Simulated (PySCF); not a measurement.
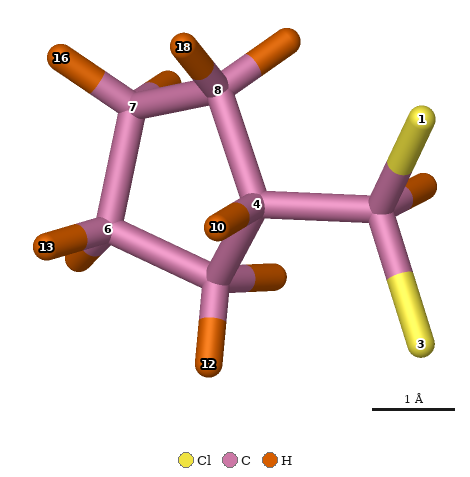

**Figure 1.** The structure (stick view, seen at a tilt; atoms are numbered from 1 in the order of the input). Bond lengths as drawn: C–C 1.52 to 1.54 Å, C–Cl 1.78 Å and C–H 1.09 Å.

## Run report: C$_{6}$H$_{10}$Cl$_{2}$, NMR shielding calculation

System: C$_{6}$H$_{10}$Cl$_{2}$.
Method: GIAO mPW1PW91/pcSseg-0 NMR shielding, non-relativistic, gas phase (PySCF 2.14.0).

The run did not end well. The geometry comes from this level: GFN2-xTB.

Log
```
final grid: 144464 points
cycle   1  E = -1153.4224793811  dE =  8.506e-01  |g| = 4.470e-01  |ddm| = 4.298e+00
cycle   2  E = -1153.3711971619  dE =  5.128e-02  |g| = 6.684e-01  |ddm| = 1.777e+00
cycle   3  E = -1153.4808987545  dE = -1.097e-01  |g| = 4.485e-02  |ddm| = 9.612e-01
cycle   4  E = -1153.4812494460  dE = -3.507e-04  |g| = 2.545e-02  |ddm| = 8.949e-02
cycle   5  E = -1153.4814178274  dE = -1.684e-04  |g| = 3.882e-03  |ddm| = 5.334e-02
cycle   6  E = -1153.4814217491  dE = -3.922e-06  |g| = 5.892e-04  |ddm| = 8.898e-03
cycle   7  E = -1153.4814218293  dE = -8.027e-08  |g| = 1.748e-04  |ddm| = 1.248e-03
cycle   8  E = -1153.4814218365  dE = -7.160e-09  |g| = 4.230e-05  |ddm| = 2.691e-04
SCF not converged, last energy = -1153.4814218365
```

This output came from the following input.

Input
```
{"job": {"kind": "nmr", "xc": "mPW1PW91", "basis": "pcSseg-0", "pop": true, "scf": {"max_cycle": 8}}, "charge": 0, "multiplicity": 1}
Cl     2.422343     1.628263     1.584670
C      1.911108     0.782110     0.103285
Cl     3.272497    -0.197013    -0.491778
C      0.698536    -0.086086     0.372443
C      0.211667    -0.819858    -0.882756
C     -1.247428    -1.116686    -0.558258
C     -1.734287     0.182892     0.083063
C     -0.516843     0.743299     0.838352
H      1.714790     1.547254    -0.651361
H      0.962368    -0.820633     1.138083
H      0.273930    -0.155417    -1.746223
H      0.794218    -1.714472    -1.091300
H     -1.306742    -1.937442     0.157452
H     -1.824043    -1.387222    -1.440726
H     -2.047342     0.879953    -0.694583
H     -2.581901     0.018252     0.745627
H     -0.369499     1.797714     0.605985
H     -0.642132     0.661410     1.916367
```

The first line tells a small driver script what to run in PySCF; the rest is the geometry in Å.

Launch command:
```bash
OMP_NUM_THREADS=1 python <driver script> task.json out
```

Outcome

```json
{"quantity": "outcome", "value": "not converged"}
{"quantity": "total energy", "value": "−1153.481422 hartree"}
{"quantity": "HOMO", "value": "−8.57 eV"}
{"quantity": "LUMO", "value": "0.50 eV"}
{"quantity": "dipole moment", "value": "2.87 D"}
{"quantity": "hardware", "value": "1 CPU thread, shared host"}
{"quantity": "wall time", "value": "4.3 s"}
{"quantity": "peak memory", "value": "0.62 GiB"}
```

What went wrong

Some settings of this run were drawn to be unusual or wrong. The run did not converge. At least one of its steps failed, so the values that rest on that step are not results.

Hardware used: one thread of AMD EPYC 9R14. The machine was shared with other jobs.
